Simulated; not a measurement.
# Run report: C$_{2}$H$_{3}$F$_{2}$, molecular dynamics (part 1 of 2)

System: C$_{2}$H$_{3}$F$_{2}$, multiplicity 2, SMILES C[C](F)F.
Method: UKS PBE/STO-3G.

It belongs to a series of runs on one base structure; here: dynamics from the start. Figures and captions count atoms from 1; the log counts them from 0 in places.

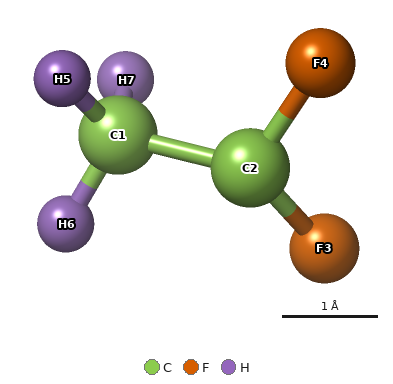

Figure 1. The input geometry (ball-and-stick view, seen at a tilt; atoms are numbered from 1 in the order of the input).

Input file:
```yaml
crystal:
  periodic: [false, false, false]
  atoms:
    - { symbol: C, position_ang: [-0.16996, 0.650409, -0.011676] }
    - { symbol: C, position_ang: [0.194007, -0.827964, 0.339563] }
    - { symbol: F, position_ang: [-0.683763, -1.774344, -0.173847] }
    - { symbol: F, position_ang: [1.50899, -1.178964, 0.061252] }
    - { symbol: H, position_ang: [0.519625, 1.335304, 0.517258] }
    - { symbol: H, position_ang: [-1.202622, 0.864734, 0.322952] }
    - { symbol: H, position_ang: [-0.105076, 0.862827, -1.101301] }
magnetization:
  spin_polarized: true
  initial_magnetization: 1
basis:
  gaussian: { orbitals: STO-3G }
hamiltonian:
  xc: pbe
md:
  timestep: 0.5
  n_steps: 150
  ensemble: nve
  temperature: 300.0
  initial_velocities: maxwell_boltzmann
  seed: 140047
```

Hardware: 1 thread of Arm Neoverse V2, 24 GiB of memory available, shared host.

Command:
```bash
dft run input.yaml --threads 1 --pin off --max-ram 2048MiB --backend cpu --events-out ev --progress --plain --runs-dir out
```

Log:
```
Engine: dft, aarch64-unknown-linux-gnu
Functional definition: PBE
  parameter kappa = 0.804
  parameter beta = 0.06672455060314922
  exchange = pbe_x(kappa = kappa, mu = beta*pi^2/3)
  correlation = pbe_c(beta = beta)
349 factors; integrals over basis functions are off by at most 1.0e-5 eV
mean field evaluation 1: about -7442.4732 eV, gradient 5.4e0 eV
mean field evaluation 2: about -7442.6573 eV, gradient 3.4e0 eV
mean field evaluation 4: about -7442.7312 eV, gradient 3.9e-1 eV
mean field evaluation 8: about -7442.6407 eV, gradient 5.3e-3 eV
mean field -7442.64071582 eV, -273.5120015035 hartree, gradient 1.7e-5 eV, S^2 0.750693; 0 other end points of the search recorded, 0 dependent functions left out
the calculation of the forces begins
reference -7442.64073084 eV, -273.5120020554 hartree; 17, 16 occupied and 6, 7 virtual orbitals, 349 factors
md step     0: t =     0.00 fs  T =   300.0 K  F+E_penalty+E_count = -7442.64071582 eV  E_kin = 0.193890 eV  conserved = -7442.44682583 eV  (23 SCF iters)
these checks for a lower state are left out or cut short: starts, cluster_reference, orbital_swaps, neighbouring_geometries, increment
349 factors; integrals over basis functions are off by at most 1.0e-5 eV
mean field evaluation 16: about -7442.7210 eV, gradient 9.9e-4 eV
mean field -7442.62800043 eV, -273.5115342214 hartree, gradient 1.6e-5 eV, S^2 0.750691; 0 other end points of the search recorded, 0 dependent functions left out
the calculation of the forces begins
reference -7442.62801549 eV, -273.5115347748 hartree; 17, 16 occupied and 6, 7 virtual orbitals, 349 factors
md step     1: t =     0.50 fs  T =   281.1 K  F+E_penalty+E_count = -7442.62800043 eV  E_kin = 0.181689 eV  conserved = -7442.44631185 eV  (27 SCF iters)
[... from here on the SCF iterations and repeated set-up lines of each step are left out, up to the last step ...]
md step     2: t =     1.00 fs  T =   232.2 K  F+E_penalty+E_count = -7442.59562353 eV  E_kin = 0.150095 eV  conserved = -7442.44552829 eV  (27 SCF iters)
md step     3: t =     1.50 fs  T =   170.9 K  F+E_penalty+E_count = -7442.55520796 eV  E_kin = 0.110453 eV  conserved = -7442.44475459 eV  (27 SCF iters)
md step     4: t =     2.00 fs  T =   115.3 K  F+E_penalty+E_count = -7442.51866361 eV  E_kin = 0.074500 eV  conserved = -7442.44416367 eV  (21 SCF iters)
md step     5: t =     2.50 fs  T =    79.6 K  F+E_penalty+E_count = -7442.49527509 eV  E_kin = 0.051433 eV  conserved = -7442.44384225 eV  (22 SCF iters)
md step     6: t =     3.00 fs  T =    71.7 K  F+E_penalty+E_count = -7442.49015066 eV  E_kin = 0.046327 eV  conserved = -7442.44382350 eV  (22 SCF iters)
md step     7: t =     3.50 fs  T =    92.0 K  F+E_penalty+E_count = -7442.50359004 eV  E_kin = 0.059482 eV  conserved = -7442.44410823 eV  (22 SCF iters)
md step     8: t =     4.00 fs  T =   133.7 K  F+E_penalty+E_count = -7442.53107292 eV  E_kin = 0.086409 eV  conserved = -7442.44466437 eV  (22 SCF iters)
md step     9: t =     4.50 fs  T =   183.3 K  F+E_penalty+E_count = -7442.56387488 eV  E_kin = 0.118469 eV  conserved = -7442.44540560 eV  (27 SCF iters)
md step    10: t =     5.00 fs  T =   223.5 K  F+E_penalty+E_count = -7442.59061275 eV  E_kin = 0.144455 eV  conserved = -7442.44615825 eV  (27 SCF iters)
md step    11: t =     5.50 fs  T =   237.5 K  F+E_penalty+E_count = -7442.60015320 eV  E_kin = 0.153507 eV  conserved = -7442.44664627 eV  (27 SCF iters)
md step    12: t =     6.00 fs  T =   215.7 K  F+E_penalty+E_count = -7442.58597064 eV  E_kin = 0.139418 eV  conserved = -7442.44655233 eV  (27 SCF iters)
md step    13: t =     6.50 fs  T =   162.6 K  F+E_penalty+E_count = -7442.55081284 eV  E_kin = 0.105094 eV  conserved = -7442.44571884 eV  (27 SCF iters)
md step    14: t =     7.00 fs  T =    99.3 K  F+E_penalty+E_count = -7442.50858301 eV  E_kin = 0.064165 eV  conserved = -7442.44441758 eV  (27 SCF iters)
md step    15: t =     7.50 fs  T =    56.2 K  F+E_penalty+E_count = -7442.47971058 eV  E_kin = 0.036331 eV  conserved = -7442.44337975 eV  (22 SCF iters)
md step    16: t =     8.00 fs  T =    56.9 K  F+E_penalty+E_count = -7442.48007134 eV  E_kin = 0.036753 eV  conserved = -7442.44331788 eV  (21 SCF iters)
md step    17: t =     8.50 fs  T =   102.6 K  F+E_penalty+E_count = -7442.51060177 eV  E_kin = 0.066323 eV  conserved = -7442.44427925 eV  (20 SCF iters)
md step    18: t =     9.00 fs  T =   171.8 K  F+E_penalty+E_count = -7442.55661607 eV  E_kin = 0.111012 eV  conserved = -7442.44560407 eV  (24 SCF iters)
md step    19: t =     9.50 fs  T =   233.4 K  F+E_penalty+E_count = -7442.59740154 eV  E_kin = 0.150863 eV  conserved = -7442.44653885 eV  (28 SCF iters)
md step    20: t =    10.00 fs  T =   264.3 K  F+E_penalty+E_count = -7442.61756348 eV  E_kin = 0.170806 eV  conserved = -7442.44675748 eV  (28 SCF iters)
md step    21: t =    10.50 fs  T =   257.0 K  F+E_penalty+E_count = -7442.61244599 eV  E_kin = 0.166073 eV  conserved = -7442.44637278 eV  (28 SCF iters)
md step    22: t =    11.00 fs  T =   218.6 K  F+E_penalty+E_count = -7442.58694735 eV  E_kin = 0.141269 eV  conserved = -7442.44567838 eV  (28 SCF iters)
md step    23: t =    11.50 fs  T =   164.5 K  F+E_penalty+E_count = -7442.55125133 eV  E_kin = 0.106308 eV  conserved = -7442.44494328 eV  (28 SCF iters)
md step    24: t =    12.00 fs  T =   111.8 K  F+E_penalty+E_count = -7442.51661732 eV  E_kin = 0.072275 eV  conserved = -7442.44434229 eV  (22 SCF iters)
md step    25: t =    12.50 fs  T =    75.0 K  F+E_penalty+E_count = -7442.49245814 eV  E_kin = 0.048487 eV  conserved = -7442.44397132 eV  (22 SCF iters)
md step    26: t =    13.00 fs  T =    63.1 K  F+E_penalty+E_count = -7442.48464837 eV  E_kin = 0.040771 eV  conserved = -7442.44387776 eV  (22 SCF iters)
md step    27: t =    13.50 fs  T =    78.3 K  F+E_penalty+E_count = -7442.49466315 eV  E_kin = 0.050583 eV  conserved = -7442.44407985 eV  (22 SCF iters)
md step    28: t =    14.00 fs  T =   115.6 K  F+E_penalty+E_count = -7442.51927993 eV  E_kin = 0.074715 eV  conserved = -7442.44456459 eV  (21 SCF iters)
md step    29: t =    14.50 fs  T =   163.4 K  F+E_penalty+E_count = -7442.55087935 eV  E_kin = 0.105615 eV  conserved = -7442.44526460 eV  (21 SCF iters)
md step    30: t =    15.00 fs  T =   205.3 K  F+E_penalty+E_count = -7442.57868009 eV  E_kin = 0.132656 eV  conserved = -7442.44602402 eV  (27 SCF iters)
md step    31: t =    15.50 fs  T =   224.0 K  F+E_penalty+E_count = -7442.59137756 eV  E_kin = 0.144801 eV  conserved = -7442.44657664 eV  (27 SCF iters)
md step    32: t =    16.00 fs  T =   208.5 K  F+E_penalty+E_count = -7442.58135429 eV  E_kin = 0.134753 eV  conserved = -7442.44660161 eV  (27 SCF iters)
md step    33: t =    16.50 fs  T =   160.2 K  F+E_penalty+E_count = -7442.54944537 eV  E_kin = 0.103536 eV  conserved = -7442.44590955 eV  (27 SCF iters)
md step    34: t =    17.00 fs  T =    96.9 K  F+E_penalty+E_count = -7442.50736107 eV  E_kin = 0.062655 eV  conserved = -7442.44470587 eV  (28 SCF iters)
md step    35: t =    17.50 fs  T =    47.1 K  F+E_penalty+E_count = -7442.47408101 eV  E_kin = 0.030431 eV  conserved = -7442.44364977 eV  (22 SCF iters)
md step    36: t =    18.00 fs  T =    34.7 K  F+E_penalty+E_count = -7442.46583318 eV  E_kin = 0.022398 eV  conserved = -7442.44343471 eV  (21 SCF iters)
md step    37: t =    18.50 fs  T =    64.6 K  F+E_penalty+E_count = -7442.48594461 eV  E_kin = 0.041768 eV  conserved = -7442.44417661 eV  (21 SCF iters)
md step    38: t =    19.00 fs  T =   120.4 K  F+E_penalty+E_count = -7442.52312996 eV  E_kin = 0.077805 eV  conserved = -7442.44532450 eV  (24 SCF iters)
md step    39: t =    19.50 fs  T =   175.3 K  F+E_penalty+E_count = -7442.55946565 eV  E_kin = 0.113269 eV  conserved = -7442.44619690 eV  (27 SCF iters)
md step    40: t =    20.00 fs  T =   207.6 K  F+E_penalty+E_count = -7442.58061541 eV  E_kin = 0.134141 eV  conserved = -7442.44647435 eV  (27 SCF iters)
md step    41: t =    20.50 fs  T =   208.7 K  F+E_penalty+E_count = -7442.58109703 eV  E_kin = 0.134867 eV  conserved = -7442.44622954 eV  (27 SCF iters)
md step    42: t =    21.00 fs  T =   182.6 K  F+E_penalty+E_count = -7442.56368106 eV  E_kin = 0.117983 eV  conserved = -7442.44569834 eV  (28 SCF iters)
md step    43: t =    21.50 fs  T =   140.7 K  F+E_penalty+E_count = -7442.53601037 eV  E_kin = 0.090914 eV  conserved = -7442.44509676 eV  (29 SCF iters)
md step    44: t =    22.00 fs  T =    97.0 K  F+E_penalty+E_count = -7442.50722526 eV  E_kin = 0.062659 eV  conserved = -7442.44456637 eV  (22 SCF iters)
md step    45: t =    22.50 fs  T =    64.1 K  F+E_penalty+E_count = -7442.48559098 eV  E_kin = 0.041399 eV  conserved = -7442.44419203 eV  (22 SCF iters)
md step    46: t =    23.00 fs  T =    51.0 K  F+E_penalty+E_count = -7442.47699405 eV  E_kin = 0.032963 eV  conserved = -7442.44403097 eV  (22 SCF iters)
md step    47: t =    23.50 fs  T =    61.6 K  F+E_penalty+E_count = -7442.48394534 eV  E_kin = 0.039823 eV  conserved = -7442.44412273 eV  (22 SCF iters)
md step    48: t =    24.00 fs  T =    93.6 K  F+E_penalty+E_count = -7442.50494726 eV  E_kin = 0.060467 eV  conserved = -7442.44448006 eV  (21 SCF iters)
md step    49: t =    24.50 fs  T =   138.2 K  F+E_penalty+E_count = -7442.53437109 eV  E_kin = 0.089308 eV  conserved = -7442.44506289 eV  (22 SCF iters)
md step    50: t =    25.00 fs  T =   181.8 K  F+E_penalty+E_count = -7442.56323025 eV  E_kin = 0.117484 eV  conserved = -7442.44574618 eV  (27 SCF iters)
md step    51: t =    25.50 fs  T =   208.9 K  F+E_penalty+E_count = -7442.58130507 eV  E_kin = 0.135005 eV  conserved = -7442.44630032 eV  (27 SCF iters)
md step    52: t =    26.00 fs  T =   207.9 K  F+E_penalty+E_count = -7442.58078119 eV  E_kin = 0.134343 eV  conserved = -7442.44643774 eV  (27 SCF iters)
md step    53: t =    26.50 fs  T =   177.3 K  F+E_penalty+E_count = -7442.56055407 eV  E_kin = 0.114587 eV  conserved = -7442.44596719 eV  (27 SCF iters)
md step    54: t =    27.00 fs  T =   129.6 K  F+E_penalty+E_count = -7442.52878676 eV  E_kin = 0.083771 eV  conserved = -7442.44501560 eV  (27 SCF iters)
md step    55: t =    27.50 fs  T =    87.4 K  F+E_penalty+E_count = -7442.50058635 eV  E_kin = 0.056490 eV  conserved = -7442.44409642 eV  (27 SCF iters)
md step    56: t =    28.00 fs  T =    71.7 K  F+E_penalty+E_count = -7442.49015997 eV  E_kin = 0.046362 eV  conserved = -7442.44379823 eV  (22 SCF iters)
md step    57: t =    28.50 fs  T =    89.6 K  F+E_penalty+E_count = -7442.50216405 eV  E_kin = 0.057881 eV  conserved = -7442.44428271 eV  (21 SCF iters)
md step    58: t =    29.00 fs  T =   130.2 K  F+E_penalty+E_count = -7442.52931655 eV  E_kin = 0.084160 eV  conserved = -7442.44515674 eV  (24 SCF iters)
md step    59: t =    29.50 fs  T =   173.6 K  F+E_penalty+E_count = -7442.55805178 eV  E_kin = 0.112181 eV  conserved = -7442.44587098 eV  (27 SCF iters)
md step    60: t =    30.00 fs  T =   202.0 K  F+E_penalty+E_count = -7442.57670257 eV  E_kin = 0.130559 eV  conserved = -7442.44614370 eV  (27 SCF iters)
md step    61: t =    30.50 fs  T =   207.4 K  F+E_penalty+E_count = -7442.58007408 eV  E_kin = 0.134058 eV  conserved = -7442.44601649 eV  (27 SCF iters)
md step    62: t =    31.00 fs  T =   191.2 K  F+E_penalty+E_count = -7442.56924429 eV  E_kin = 0.123578 eV  conserved = -7442.44566597 eV  (28 SCF iters)
md step    63: t =    31.50 fs  T =   160.7 K  F+E_penalty+E_count = -7442.54909250 eV  E_kin = 0.103850 eV  conserved = -7442.44524291 eV  (28 SCF iters)
md step    64: t =    32.00 fs  T =   125.5 K  F+E_penalty+E_count = -7442.52595309 eV  E_kin = 0.081118 eV  conserved = -7442.44483546 eV  (28 SCF iters)
md step    65: t =    32.50 fs  T =    95.3 K  F+E_penalty+E_count = -7442.50610761 eV  E_kin = 0.061608 eV  conserved = -7442.44449923 eV  (22 SCF iters)
md step    66: t =    33.00 fs  T =    78.1 K  F+E_penalty+E_count = -7442.49477204 eV  E_kin = 0.050482 eV  conserved = -7442.44428995 eV  (22 SCF iters)
md step    67: t =    33.50 fs  T =    78.7 K  F+E_penalty+E_count = -7442.49515542 eV  E_kin = 0.050890 eV  conserved = -7442.44426557 eV  (22 SCF iters)
md step    68: t =    34.00 fs  T =    97.6 K  F+E_penalty+E_count = -7442.50755310 eV  E_kin = 0.063087 eV  conserved = -7442.44446642 eV  (21 SCF iters)
md step    69: t =    34.50 fs  T =   129.8 K  F+E_penalty+E_count = -7442.52878080 eV  E_kin = 0.083898 eV  conserved = -7442.44488271 eV  (22 SCF iters)
md step    70: t =    35.00 fs  T =   165.6 K  F+E_penalty+E_count = -7442.55243761 eV  E_kin = 0.107014 eV  conserved = -7442.44542384 eV  (27 SCF iters)
md step    71: t =    35.50 fs  T =   192.7 K  F+E_penalty+E_count = -7442.57045051 eV  E_kin = 0.124548 eV  conserved = -7442.44590271 eV  (27 SCF iters)
md step    72: t =    36.00 fs  T =   201.1 K  F+E_penalty+E_count = -7442.57601966 eV  E_kin = 0.129939 eV  conserved = -7442.44608058 eV  (27 SCF iters)
md step    73: t =    36.50 fs  T =   187.8 K  F+E_penalty+E_count = -7442.56718980 eV  E_kin = 0.121393 eV  conserved = -7442.44579666 eV  (27 SCF iters)
md step    74: t =    37.00 fs  T =   160.8 K  F+E_penalty+E_count = -7442.54903674 eV  E_kin = 0.103896 eV  conserved = -7442.44514049 eV  (27 SCF iters)
md step    75: t =    37.50 fs  T =   135.4 K  F+E_penalty+E_count = -7442.53202179 eV  E_kin = 0.087524 eV  conserved = -7442.44449745 eV  (28 SCF iters)
md step    76: t =    38.00 fs  T =   126.6 K  F+E_penalty+E_count = -7442.52614294 eV  E_kin = 0.081845 eV  conserved = -7442.44429759 eV  (28 SCF iters)
md step    77: t =    38.50 fs  T =   139.2 K  F+E_penalty+E_count = -7442.53462823 eV  E_kin = 0.089988 eV  conserved = -7442.44464015 eV  (24 SCF iters)
md step    78: t =    39.00 fs  T =   165.9 K  F+E_penalty+E_count = -7442.55246267 eV  E_kin = 0.107247 eV  conserved = -7442.44521610 eV  (22 SCF iters)
md step    79: t =    39.50 fs  T =   193.7 K  F+E_penalty+E_count = -7442.57080504 eV  E_kin = 0.125173 eV  conserved = -7442.44563195 eV  (27 SCF iters)
md step    80: t =    40.00 fs  T =   212.1 K  F+E_penalty+E_count = -7442.58279900 eV  E_kin = 0.137063 eV  conserved = -7442.44573558 eV  (27 SCF iters)
md step    81: t =    40.50 fs  T =   217.3 K  F+E_penalty+E_count = -7442.58609420 eV  E_kin = 0.140468 eV  conserved = -7442.44562634 eV  (27 SCF iters)
md step    82: t =    41.00 fs  T =   210.8 K  F+E_penalty+E_count = -7442.58168630 eV  E_kin = 0.136227 eV  conserved = -7442.44545957 eV  (27 SCF iters)
md step    83: t =    41.50 fs  T =   195.6 K  F+E_penalty+E_count = -7442.57173268 eV  E_kin = 0.126431 eV  conserved = -7442.44530192 eV  (28 SCF iters)
md step    84: t =    42.00 fs  T =   175.4 K  F+E_penalty+E_count = -7442.55848352 eV  E_kin = 0.113347 eV  conserved = -7442.44513602 eV  (28 SCF iters)
md step    85: t =    42.50 fs  T =   153.9 K  F+E_penalty+E_count = -7442.54440577 eV  E_kin = 0.099467 eV  conserved = -7442.44493852 eV  (28 SCF iters)
md step    86: t =    43.00 fs  T =   135.7 K  F+E_penalty+E_count = -7442.53242988 eV  E_kin = 0.087693 eV  conserved = -7442.44473683 eV  (23 SCF iters)
md step    87: t =    43.50 fs  T =   125.2 K  F+E_penalty+E_count = -7442.52550845 eV  E_kin = 0.080904 eV  conserved = -7442.44460404 eV  (22 SCF iters)
md step    88: t =    44.00 fs  T =   125.2 K  F+E_penalty+E_count = -7442.52552770 eV  E_kin = 0.080911 eV  conserved = -7442.44461643 eV  (23 SCF iters)
md step    89: t =    44.50 fs  T =   135.2 K  F+E_penalty+E_count = -7442.53219057 eV  E_kin = 0.087385 eV  conserved = -7442.44480594 eV  (22 SCF iters)
md step    90: t =    45.00 fs  T =   150.8 K  F+E_penalty+E_count = -7442.54259825 eV  E_kin = 0.097472 eV  conserved = -7442.44512640 eV  (22 SCF iters)
md step    91: t =    45.50 fs  T =   164.9 K  F+E_penalty+E_count = -7442.55203530 eV  E_kin = 0.106589 eV  conserved = -7442.44544662 eV  (27 SCF iters)
md step    92: t =    46.00 fs  T =   170.8 K  F+E_penalty+E_count = -7442.55599938 eV  E_kin = 0.110405 eV  conserved = -7442.44559459 eV  (27 SCF iters)
md step    93: t =    46.50 fs  T =   166.0 K  F+E_penalty+E_count = -7442.55275640 eV  E_kin = 0.107298 eV  conserved = -7442.44545824 eV  (27 SCF iters)
md step    94: t =    47.00 fs  T =   154.4 K  F+E_penalty+E_count = -7442.54487302 eV  E_kin = 0.099770 eV  conserved = -7442.44510252 eV  (27 SCF iters)
md step    95: t =    47.50 fs  T =   144.4 K  F+E_penalty+E_count = -7442.53808148 eV  E_kin = 0.093301 eV  conserved = -7442.44478022 eV  (27 SCF iters)
md step    96: t =    48.00 fs  T =   143.5 K  F+E_penalty+E_count = -7442.53747689 eV  E_kin = 0.092727 eV  conserved = -7442.44475021 eV  (24 SCF iters)
md step    97: t =    48.50 fs  T =   152.8 K  F+E_penalty+E_count = -7442.54375978 eV  E_kin = 0.098730 eV  conserved = -7442.44502990 eV  (28 SCF iters)
md step    98: t =    49.00 fs  T =   166.5 K  F+E_penalty+E_count = -7442.55299022 eV  E_kin = 0.107624 eV  conserved = -7442.44536641 eV  (22 SCF iters)
md step    99: t =    49.50 fs  T =   177.5 K  F+E_penalty+E_count = -7442.56020129 eV  E_kin = 0.114713 eV  conserved = -7442.44548816 eV  (22 SCF iters)
md step   100: t =    50.00 fs  T =   182.5 K  F+E_penalty+E_count = -7442.56333622 eV  E_kin = 0.117980 eV  conserved = -7442.44535583 eV  (27 SCF iters)
md step   101: t =    50.50 fs  T =   183.8 K  F+E_penalty+E_count = -7442.56393404 eV  E_kin = 0.118779 eV  conserved = -7442.44515495 eV  (27 SCF iters)
md step   102: t =    51.00 fs  T =   184.9 K  F+E_penalty+E_count = -7442.56457181 eV  E_kin = 0.119488 eV  conserved = -7442.44508337 eV  (27 SCF iters)
md step   103: t =    51.50 fs  T =   187.0 K  F+E_penalty+E_count = -7442.56603225 eV  E_kin = 0.120859 eV  conserved = -7442.44517352 eV  (28 SCF iters)
md step   104: t =    52.00 fs  T =   187.9 K  F+E_penalty+E_count = -7442.56676900 eV  E_kin = 0.121465 eV  conserved = -7442.44530361 eV  (28 SCF iters)
md step   105: t =    52.50 fs  T =   184.6 K  F+E_penalty+E_count = -7442.56461775 eV  E_kin = 0.119282 eV  conserved = -7442.44533593 eV  (28 SCF iters)
md step   106: t =    53.00 fs  T =   175.7 K  F+E_penalty+E_count = -7442.55881429 eV  E_kin = 0.113584 eV  conserved = -7442.44523057 eV  (28 SCF iters)
md step   107: t =    53.50 fs  T =   163.4 K  F+E_penalty+E_count = -7442.55064887 eV  E_kin = 0.105595 eV  conserved = -7442.44505354 eV  (28 SCF iters)
md step   108: t =    54.00 fs  T =   151.1 K  F+E_penalty+E_count = -7442.54256314 eV  E_kin = 0.097653 eV  conserved = -7442.44491064 eV  (23 SCF iters)
md step   109: t =    54.50 fs  T =   141.9 K  F+E_penalty+E_count = -7442.53660681 eV  E_kin = 0.091730 eV  conserved = -7442.44487699 eV  (22 SCF iters)
md step   110: t =    55.00 fs  T =   136.8 K  F+E_penalty+E_count = -7442.53333471 eV  E_kin = 0.088382 eV  conserved = -7442.44495290 eV  (22 SCF iters)
md step   111: t =    55.50 fs  T =   134.2 K  F+E_penalty+E_count = -7442.53179954 eV  E_kin = 0.086734 eV  conserved = -7442.44506537 eV  (21 SCF iters)
md step   112: t =    56.00 fs  T =   132.3 K  F+E_penalty+E_count = -7442.53062287 eV  E_kin = 0.085510 eV  conserved = -7442.44511284 eV  (27 SCF iters)
md step   113: t =    56.50 fs  T =   130.6 K  F+E_penalty+E_count = -7442.52943989 eV  E_kin = 0.084394 eV  conserved = -7442.44504609 eV  (27 SCF iters)
md step   114: t =    57.00 fs  T =   130.9 K  F+E_penalty+E_count = -7442.52952767 eV  E_kin = 0.084593 eV  conserved = -7442.44493453 eV  (27 SCF iters)
md step   115: t =    57.50 fs  T =   135.8 K  F+E_penalty+E_count = -7442.53270940 eV  E_kin = 0.087772 eV  conserved = -7442.44493774 eV  (24 SCF iters)
```

Time and hardware: the PBE/STO-3G dynamics run behind this (7 atoms in its input) needed 2.7 min of wall time on one thread of Arm Neoverse V2. The machine was shared, so the time is rough. The program was a development build.
